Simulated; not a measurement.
# GaHCl: single-point calculation

System: GaHCl, multiplicity 2.
Method: r2SCAN0/STO-3G, UKS.

A bond length was changed on purpose from its optimised value. The run did not end well.

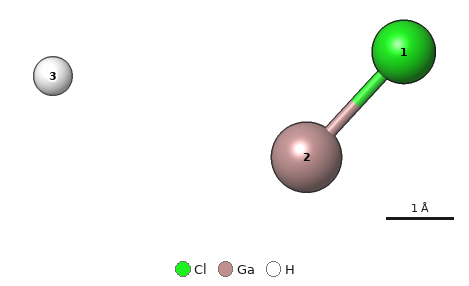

Fig. 1: The structure (ball-and-stick view, seen on its broad side; atoms are numbered from 1 in the order of the input). Sticks mark near contacts. Bond lengths as drawn: Cl–Ga 2.17 Å.

### Input
```yaml
crystal:
  periodic: [false, false, false]
  atoms:
    - {symbol: Cl, position_ang: [2.849781, -2.131522, 1.335942]}
    - {symbol: Ga, position_ang: [0.987981, -2.523722, 0.297442]}
    - {symbol: H, position_ang: [-1.210500, 0.710000, -0.586300]}
basis:
  gaussian:
    orbitals: STO-3G
magnetization:
  spin_polarized: true
  initial_magnetization: 1
hamiltonian:
  xc: {name: r2SCAN0}
accuracy: high
```

Machine: 1 thread of Arm Neoverse V1, 24 GiB of memory available, shared host.

Command:
```bash
dft run in.yaml --threads 1 --pin off --max-ram 2610MiB --events-out events.jsonl --progress --plain --runs-dir runs
```

### The program's output
```
Functional definition: r2SCAN0
  name "r2SCAN0"
  parameter a = 0.25
  parameter k0 = 0.174
  parameter k1 = 0.065
  parameter a1 = 4.9479
  exchange = (1 - a)*r2scan_x(k0 = k0, k1 = k1, a1 = a1) + a*exact_x
  correlation = r2scan_c
384 factors; integrals over basis functions are off by at most 1.7e-8 eV
mean field evaluation 1: about -63717.1576 eV, gradient 1.0e2 eV
mean field evaluation 2: about -64006.4934 eV, gradient 5.0e1 eV
mean field evaluation 4: about -64151.6726 eV, gradient 6.9e0 eV
mean field evaluation 8: about -64151.8895 eV, gradient 1.1e1 eV
mean field evaluation 16: about -64163.1149 eV, gradient 7.5e0 eV
mean field evaluation 32: about -64164.5069 eV, gradient 1.0e-7 eV
mean field evaluation 64: about -64164.3677 eV, gradient 4.8e-2 eV
mean field evaluation 96: about -64164.3569 eV, gradient 5.9e-2 eV
```

### What the run reported

```csv
quantity,value
outcome,stopped at the time limit
wall time,79 s
peak memory,0.22 GiB
```

The run was cut off by its time limit, so the output is incomplete.
